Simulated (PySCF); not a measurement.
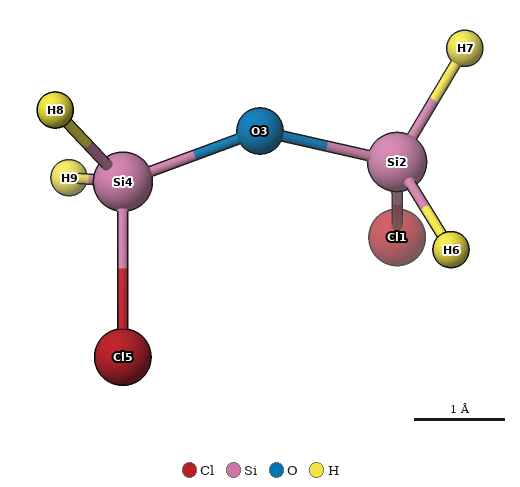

Figure 1. The input geometry (ball-and-stick view, seen at a tilt; atoms are numbered from 1 in the order of the input). Bond lengths as drawn: Cl–Si 2.05 Å, H–Si 1.48 Å and O–Si 1.63 Å.

# Single-point calculation, with input and output: Si$_{2}$H$_{4}$Cl$_{2}$O

System: Si$_{2}$H$_{4}$Cl$_{2}$O, multiplicity 3.
Method: MP2/def2-SVPD, UHF (PySCF 2.14.0).

The geometry is that of the parent species in another charge or spin state. The geometry comes from this level: PBE0-D4/def2-TZVP.

Input (run.py):
```python
from pyscf import gto, scf, mp

system = gto.M(
    atom='''
Cl    -3.306265     3.543236     0.996831
Si    -0.103935     1.806578     2.308111
O      0.323710    -0.853589     0.821653
Si     0.279490    -2.209468    -1.940182
Cl     2.036180     0.055558    -4.543280
H      2.044306     3.527930     1.850987
H     -0.464873     1.233235     5.012310
H      1.709068    -4.595247    -1.750831
H     -2.350630    -2.596106    -2.787913
''',
    basis='def2-svpd',
    max_memory=1860,
    unit='bohr',
    spin=2,
    verbose=3,
)

hf = scf.UHF(system)
hf.conv_tol = 1e-10
hf.kernel()
if not hf.converged:
    hf = hf.newton().run(hf.mo_coeff, hf.mo_occ)

pt = mp.MP2(hf, frozen=21).run()
etot = pt.e_tot
print('E(%s) = %.9f' % ('MP2', etot))
```

Command:
```bash
OMP_NUM_THREADS=1 python run.py
```

The program's output:
```
WARN: HOMO 0.0487045288920798 >= LUMO -0.359546977925755

WARN: HOMO -0.0976049328468873 >= LUMO -0.276228368613677

WARN: HOMO -0.0925249824617986 >= LUMO -0.265290110336888

WARN: HOMO -0.0812569221644055 >= LUMO -0.244139608379324

WARN: HOMO -0.084475202568524 >= LUMO -0.241594062657111

WARN: HOMO -0.0861375108524314 >= LUMO -0.237239590208761

WARN: HOMO -0.0856197175510442 >= LUMO -0.239215048452865

WARN: HOMO -0.0819716277248825 >= LUMO -0.235752404492032

WARN: HOMO -0.0807529729570535 >= LUMO -0.236219482411701

WARN: HOMO -0.0822031343217051 >= LUMO -0.233368207528227

WARN: HOMO -0.0829734256015628 >= LUMO -0.230509120808229

WARN: HOMO -0.0847349639953454 >= LUMO -0.228606156844346

WARN: HOMO -0.0831162241434193 >= LUMO -0.227030982932341

WARN: HOMO -0.0825491089614956 >= LUMO -0.22861468723287

WARN: HOMO -0.086446688577293 >= LUMO -0.229249074947979

WARN: HOMO -0.085838959200887 >= LUMO -0.240766711164651

WARN: HOMO -0.0802026215416576 >= LUMO -0.246296177076327

WARN: HOMO -0.0752861910435274 >= LUMO -0.248926393370689

WARN: HOMO -0.0736505131540257 >= LUMO -0.250483780824657

WARN: HOMO -0.0740066584985009 >= LUMO -0.250273065092661

WARN: HOMO -0.0788342774133581 >= LUMO -0.250981354317957

WARN: HOMO -0.0785677108837439 >= LUMO -0.250812952189042

WARN: HOMO -0.0782561315385926 >= LUMO -0.250734106441735

WARN: HOMO -0.0754282382222193 >= LUMO -0.253291723488223

WARN: HOMO -0.0737758652787126 >= LUMO -0.254343606688269

WARN: HOMO -0.072933247556723 >= LUMO -0.25632294217968

WARN: HOMO -0.0731570529269612 >= LUMO -0.256540097372641

WARN: HOMO -0.0738591614283117 >= LUMO -0.255222504213049

WARN: HOMO -0.0742671234776959 >= LUMO -0.254592699392011

WARN: HOMO -0.0743203711759737 >= LUMO -0.254193971843219

WARN: HOMO -0.0742407724892944 >= LUMO -0.254191388920065

WARN: HOMO -0.0741492214112842 >= LUMO -0.254529041179191

WARN: HOMO -0.074330542038322 >= LUMO -0.254395442457742

WARN: HOMO -0.0743649836018418 >= LUMO -0.254299776431263

WARN: HOMO -0.0743962039778459 >= LUMO -0.254086195893307

WARN: HOMO -0.0745024882823211 >= LUMO -0.253700316055965

WARN: HOMO -0.074551423229253 >= LUMO -0.253606200228822

WARN: HOMO -0.0746976889760873 >= LUMO -0.253322104218619

WARN: HOMO -0.0746635362682282 >= LUMO -0.253248363873189

WARN: HOMO -0.0746265239165407 >= LUMO -0.253261979928784

WARN: HOMO -0.0747780046802062 >= LUMO -0.253082277918541

WARN: HOMO -0.0743884820920138 >= LUMO -0.253212177340216

WARN: HOMO -0.0746505488409683 >= LUMO -0.253058883477836

WARN: HOMO -0.0744004795507012 >= LUMO -0.253215173082115

WARN: HOMO -0.0742953765002352 >= LUMO -0.253439380473147

WARN: HOMO -0.0744018648393068 >= LUMO -0.253424111423608

WARN: HOMO -0.0744148087696188 >= LUMO -0.253495661358088

WARN: HOMO -0.0743614731201836 >= LUMO -0.253536624621546

WARN: HOMO -0.0743564043168754 >= LUMO -0.253588441185472

WARN: HOMO -0.0743597975131118 >= LUMO -0.253613631178496

SCF not converged.
SCF energy = -1573.38021352904 after 50 cycles  <S^2> = 2.0200186  2S+1 = 3.0133162

WARN: HOMO -0.0743684663775683 >= LUMO -0.253598177154287

WARN: HOMO -0.07435326888729302 > LUMO -0.2534991999674958 was found in the canonicalized orbitals.

converged SCF energy = -1573.38021428076  <S^2> = 2.0200023  2S+1 = 3.0133054
E(UMP2) = -1574.11191515184  E_corr = -0.731700871086179
E(SCS-UMP2) = -1574.09323038296  E_corr = -0.713016102199832
E(MP2) = -1574.111915152
```

Summary:

| quantity | value |
| --- | --- |
| outcome | converged |
| total energy | −1574.111915 hartree |
| SCF energy | −1573.380214 hartree |
| correlation energy | −0.731701 hartree |
| basis functions | 157 |
| ⟨S²⟩ | 2.020 |
| hardware | 1 thread of Arm Neoverse V2, 24 GiB of memory available, shared host |
| wall time | 83 s |
| peak memory | 1.3 GiB |
